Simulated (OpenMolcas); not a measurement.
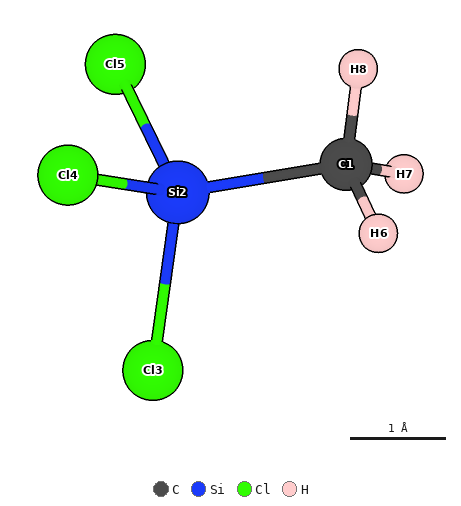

Fig. 1: The input geometry (ball-and-stick view, seen at a tilt; atoms are numbered from 1 in the order of the input). Bond lengths as drawn: Cl–Si 2.04 Å, C–H 1.09 Å and C–Si 1.84 Å.

Excited-state calculation of CH₃Cl₃Si (part 1 of 2)

- system: CH₃Cl₃Si, SMILES C[Si](Cl)(Cl)Cl
- method: CASPT2/STO-3G (OpenMolcas 26.06)

Some settings of this run were made unusual or wrong on purpose. The geometry comes from this level: PBE0-D4/def2-TZVP.

### Input
```
&GATEWAY
 Coord = geom.xyz
 Basis = STO-3G
 Group = NoSym

&SEWARD

&RASSCF
 FileOrb = $CurrDir/step2.RasOrb
 Spin = 1
 Nactel = 6 0 0
 Inactive = 34
 Ras2 = 5
 CIRoot = 3 3 1
 OrbListing = Nothing
 OrbAppear = Compact

&CASPT2
 Multistate = all
 IPEA = 3
```

### File geom.xyz
```
8

C     -0.728900    -0.279600     0.686100
Si     0.568900     0.197900    -0.528700
Cl     2.360400    -0.640000    -0.033600
Cl     0.065900    -0.429500    -2.402200
Cl     0.801200     2.223000    -0.573800
H     -0.844500    -1.365200     0.700800
H     -0.448300     0.061100     1.684800
H     -1.682600     0.175200     0.410800
```

Run on 1 thread of AMD EPYC (Zen 3), 192 GiB of memory available, shared host.

Launch command:
```bash
export MOLCAS_MEM=1860
pymolcas step15.input > step15.log
```

### The program's output
```
--- Start Module: gateway ---

                                              &GATEWAY

                       available to each process: 1.9 GB of memory, 1 thread

++    Symmetry information:
      ---------------------

                    Character Table for C1

                             E
                    a        1  x, y, xy, Rz, z, xz, Ry, yz, Rx, I
--

++    Basis set information:
      ----------------------

      Basis set label: C.STO-3G.........

      Electronic valence basis set:
      ------------------
      Associated Effective Charge   6.000000 au
      Associated Actual Charge      6.000000 au
      Nuclear Model: Point charge

      Shell  nPrim  nBasis  Cartesian Spherical Contaminant
         s       6       2        X
         p       3       1        X

      Basis set label: SI.STO-3G.........

      Electronic valence basis set:
      ------------------
      Associated Effective Charge  14.000000 au
      Associated Actual Charge     14.000000 au
      Nuclear Model: Point charge

      Shell  nPrim  nBasis  Cartesian Spherical Contaminant
         s       9       3        X
         p       6       2        X

      Basis set label: CL.STO-3G.........

      Electronic valence basis set:
      ------------------
      Associated Effective Charge  17.000000 au
      Associated Actual Charge     17.000000 au
      Nuclear Model: Point charge

      Shell  nPrim  nBasis  Cartesian Spherical Contaminant
         s       9       3        X
         p       6       2        X

      Basis set label: H.STO-3G.........

      Electronic valence basis set:
      ------------------
      Associated Effective Charge   1.000000 au
      Associated Actual Charge      1.000000 au
      Nuclear Model: Point charge

      Shell  nPrim  nBasis  Cartesian Spherical Contaminant
         s       3       1        X
--

++    Molecular structure info:
      -------------------------

                    ************************************************
                    **** Cartesian Coordinates / bohr, angstrom ****
                    ************************************************

     Center  Label                x              y              z                     x              y              z
        1      C1              -1.377421      -0.528367       1.296541             -0.728900      -0.279600       0.686100
        2      SI2              1.075065       0.373977      -0.999098              0.568900       0.197900      -0.528700
        3      CL3              4.460510      -1.209425      -0.063495              2.360400      -0.640000      -0.033600
        4      CL4              0.124533      -0.811637      -4.539500              0.065900      -0.429500      -2.402200
        5      CL5              1.514049       4.200861      -1.084325              0.801200       2.223000      -0.573800
        6      H6              -1.595874      -2.579854       1.324320             -0.844500      -1.365200       0.700800
        7      H7              -0.847164       0.115462       3.183811             -0.448300       0.061100       1.684800
        8      H8              -3.179653       0.331080       0.776299             -1.682600       0.175200       0.410800

                    ***************************************
                    *    InterNuclear Distances / bohr    *
                    ***************************************

               1 C1            2 SI2           3 CL3           4 CL4           5 CL5           6 H6
    1 C1       0.000000
    2 SI2      3.478344        0.000000
    3 CL3      6.032825        3.852758        0.000000
    4 CL4      6.032867        3.852744        6.244482        0.000000
    5 CL5      6.032804        3.852923        6.244591        6.244528        0.000000
    6 H6       2.063272        4.610564        6.362695        6.361665        7.839087        0.000000
    7 H7       2.063365        4.610696        6.361739        7.839212        6.362609        3.359018
    8 H8       2.063332        4.610478        7.839037        6.362482        6.361444        3.358902

               7 H7            8 H8
    7 H7       0.000000
    8 H8       3.359033        0.000000

                    *******************************************
                    *    InterNuclear Distances / angstrom    *
                    *******************************************

               1 C1            2 SI2           3 CL3           4 CL4           5 CL5           6 H6
    1 C1       0.000000
    2 SI2      1.840660        0.000000
    3 CL3      3.192433        2.038792        0.000000
    4 CL4      3.192456        2.038784        3.304437        0.000000
    5 CL5      3.192422        2.038879        3.304495        3.304462        0.000000
    6 H6       1.091836        2.439806        3.366993        3.366448        4.148266        0.000000
    7 H7       1.091886        2.439875        3.366487        4.148332        3.366948        1.777516
    8 H8       1.091868        2.439760        4.148240        3.366880        3.366331        1.777454

               7 H7            8 H8
    7 H7       0.000000
    8 H8       1.777524        0.000000

                    **************************************
                    *    Valence Bond Angles / degree    *
                    **************************************
                          Atom centers                 Phi
                      6 H6       1 C1       7 H7       108.97
                      6 H6       1 C1       8 H8       108.97
                      7 H7       1 C1       8 H8       108.97
--

            Nuclear Potential Energy            440.29733354 au

--- Stop Module: gateway /rc=_RC_ALL_IS_WELL_ ---

--- Start Module: seward ---

                                              &SEWARD

                       available to each process: 1.9 GB of memory, 1 thread

               SEWARD will generate:
                  Multipole Moment integrals up to order  2
                  Kinetic Energy integrals
                  Nuclear Attraction integrals (point charge)
                  One-Electron Hamiltonian integrals
                  Velocity integrals
                  Orbital angular momentum around (  1.4953   0.5287  -1.3924 )
                  Velocity quadrupole around (  1.4953   0.5287  -1.3924 )
                  Two-Electron Repulsion integrals

                   Integrals are discarded if absolute value <: 1.00E-14
                   Integral cutoff threshold is set to       <: 1.00E-16

            Nuclear Potential Energy            440.29733354 au

      Basis set specifications :
      Symmetry species         a
      Basis functions           44

--- Stop Module: seward /rc=_RC_ALL_IS_WELL_ ---
--- Module seward spent 1 second ---

--- Start Module: rasscf ---

                                              &RASSCF

                       available to each process: 1.9 GB of memory, 1 thread

      Header of the ONEINT file:
      --------------------------

      OrdInt status: non-squared

      Cartesian coordinates in angstrom:
      -----------------------------------------------------
      No.  Label        X            Y            Z
      -----------------------------------------------------
       1   C1        -0.72890000  -0.27960000   0.68610000
       2   SI2        0.56890000   0.19790000  -0.52870000
       3   CL3        2.36040000  -0.64000000  -0.03360000
       4   CL4        0.06590000  -0.42950000  -2.40220000
       5   CL5        0.80120000   2.22300000  -0.57380000
       6   H6        -0.84450000  -1.36520000   0.70080000
       7   H7        -0.44830000   0.06110000   1.68480000
       8   H8        -1.68260000   0.17520000   0.41080000
      -----------------------------------------------------
      Nuclear repulsion energy =  440.29733354

++    Wave function specifications:
      -----------------------------

      Number of closed shell electrons          68
      Number of electrons in active shells       6
      Max number of holes in RAS1 space          0
      Max nr of electrons in RAS3 space          0
      Number of inactive orbitals               34
      Number of active orbitals                  5
      Number of secondary orbitals               5
      Spin quantum number                      0.0
      State symmetry                             1
--

++    Orbital specifications:
      -----------------------

      Symmetry species                           1
                                                 a
      Frozen orbitals                            0
      Inactive orbitals                         34
      Active orbitals                            5
      RAS1 orbitals                              0
      RAS2 orbitals                              5
      RAS3 orbitals                              0
      Secondary orbitals                         5
      Deleted orbitals                           0
      Number of basis functions                 44
--

++    CI expansion specifications:
      ----------------------------

      Number of CSFs                            50
      Number of spin combinations               55
      Number of determinants                   100
      Number of root(s) required                 3
      Root chosen for geometry opt.              3
      CI roots used                              1     2     3
      weights                                0.333 0.333 0.333
      highest root included in the CI            3
      max. size of the explicit Hamiltonian     50
--

++    Optimization specifications:
      ----------------------------

      RASSCF algorithm: Conventional
      Maximum number of macro iterations       200
      Maximum number of SX iterations          100
      Threshold for RASSCF energy            1.000E-08
      Threshold for max MO rotation          1.000E-01
      Threshold for max BLB element          1.000E-04
      Level shift parameter                  5.000E-01
      Make Quasi-Newton update
--

      The MO-coefficients are taken from the file:
      step2.RasOrb
      Title: RASSCF average (pseudo-natural) orbitals

      Total molecular charge    0.00

      ************************************************************************************************************************
      *                                            Wave function control section                                             *
      ************************************************************************************************************************

                                         RASSCF iterations: Energy and convergence statistics
                                         ----------------------------------------------------

          iter iter root      energy       change     param      element    value   shift minimum  type update hh:mm:ss
 Nr of preliminary CI iterations:   1
      Total energies have been shifted. Add                -1000.00 au
        1   1    4    0  -688.44960086    0.00E+00  -2.61E-05   37  40 1  2.82E-06   0.29   0.00    SX    NO    0:00:00
        2   1    3    0  -688.44960086   -2.89E-10  -1.14E-05   29  39 1  1.53E-06   0.29   0.00    SX    NO    0:00:00
        3   1    3    0  -688.44960086   -1.01E-10  -6.34E-06   30  36 1 -9.22E-07   0.29   0.00    SX    NO    0:00:00
        4   1    3    0  -688.44960086   -4.55E-11  -4.12E-06   30  37 1  6.88E-07   0.29   0.00    SX    NO    0:00:00
      Convergence after  4 iterations
        5   1    3    0  -688.44960086   -2.91E-11  -4.12E-06   30  37 1  5.49E-07   0.29   0.00    SX    NO    0:00:00

      ************************************************************************************************************************
                                                      Wave function printout:
                       occupation of active orbitals, and spin coupling of open shells (u,d: Spin up or down)
      ************************************************************************************************************************

      Note: transformation to natural orbitals
      has been made, which may change the order of the CSFs.

      printout of CI-coefficients larger than  0.05 for root  1
      energy=   -1688.685981
      conf/sym  11111     Coeff  Weight
             1  22200  -0.99193 0.98393
            15  u22d0   0.05966 0.00356
            17  u220d  -0.06495 0.00422
            35  02220   0.05089 0.00259
            36  022ud  -0.05129 0.00263

      printout of CI-coefficients larger than  0.05 for root  2
      energy=   -1688.336605
      conf/sym  11111     Coeff  Weight
             2  22ud0  -0.22957 0.05270
             4  22u0d   0.37425 0.14006
             7  2u2d0   0.87579 0.76701
             9  2u20d  -0.13224 0.01749
            16  u2d20  -0.08203 0.00673
            29  ud220   0.07128 0.00508
            30  ud2ud  -0.05045 0.00255

      printout of CI-coefficients larger than  0.05 for root  3
      energy=   -1688.326216
      conf/sym  11111     Coeff  Weight
             2  22ud0   0.86981 0.75657
             4  22u0d   0.16849 0.02839
             7  2u2d0   0.22157 0.04909
             9  2u20d   0.38597 0.14898
            23  20220  -0.05173 0.00268
            29  ud220  -0.05717 0.00327

      Natural orbitals and occupation numbers for root  1
      sym 1:   1.983948   1.998879   1.999436   0.016409   0.001328

      Natural orbitals and occupation numbers for root  2
      sym 1:   1.990697   1.108352   1.891493   0.904405   0.105053

      Natural orbitals and occupation numbers for root  3
      sym 1:   1.984671   1.887268   1.109667   0.901050   0.117344

      ************************************************************************************************************************
      *                                                    Final results                                                     *
      ************************************************************************************************************************

++    Final optimization conditions:
      ------------------------------

      Average CI energy                           -1688.44960086
      RASSCF energy for state  3                  -1688.32621629
      Super-CI energy                                -0.00000000
      RASSCF energy change                           -0.00000000
      Max change in MO coefficients               3.759E-06
      Max non-diagonal density matrix element    -4.121E-06
      Maximum BLB matrix element                  5.487E-07
      (orbital pair  30,  37 in symmetry   1)
      Norm of electronic gradient            9.086E-02
--

      Final state energy(ies):
      ------------------------

::    RASSCF root number  1 Total energy:  -1688.68598083
::    RASSCF root number  2 Total energy:  -1688.33660547
::    RASSCF root number  3 Total energy:  -1688.32621629
      Von Neumann Entropy (Root   1) =  0.07661

      Mulliken population analysis for root number:  1
      -----------------------------------------------

++    Molecular charges:
      ------------------

      Mulliken charges per centre
      ---------------------------

                C1      SI2     CL3     CL4     CL5     H6      H7      H8
      Total    6.3626 12.7826 17.3554 17.4330 17.2991  0.9213  0.9212  0.9248

      N-E     -0.3626  1.2174 -0.3554 -0.4330 -0.2991  0.0787  0.0788  0.0752

      Total electronic charge=   74.000000

      Total            charge=   -0.000000
--

      Expectation values of various properties for root number:  1
      -----------------------------------------------------------

++    Molecular properties:
      ---------------------

      Charge (e):
                      =   -0.0000
      Dipole Moment (debye):
      Origin of the operator (angstrom)=    0.7913    0.2798   -0.7368
                   X= -2.0098E+00               Y= -2.4939E-01               Z=  2.4710E+00           Total=  3.1949E+00
      Quadrupole Moment (debye*angstrom):
      Origin of the operator (angstrom)=    0.7913    0.2798   -0.7368
                  XX= -5.6614E+01              XY=  1.3678E+00              XZ= -4.1635E+00              YY= -5.9073E+01
                  YZ= -1.7496E+00              ZZ= -5.7793E+01
      In traceless form (debye*angstrom)
                  XX=  1.8191E+00              XY=  2.0517E+00              XZ= -6.2453E+00              YY= -1.8700E+00
                  YZ= -2.6245E+00              ZZ=  5.0896E-02
--

      Von Neumann Entropy (Root   2) =  1.29577

      Mulliken population analysis for root number:  2
      -----------------------------------------------
```

Run time: the OpenMolcas run behind this (8 atoms in its input) took 4.2 s (wall time) on one thread of AMD EPYC 7R43 (Zen 3). The machine was shared, so the time is rough.
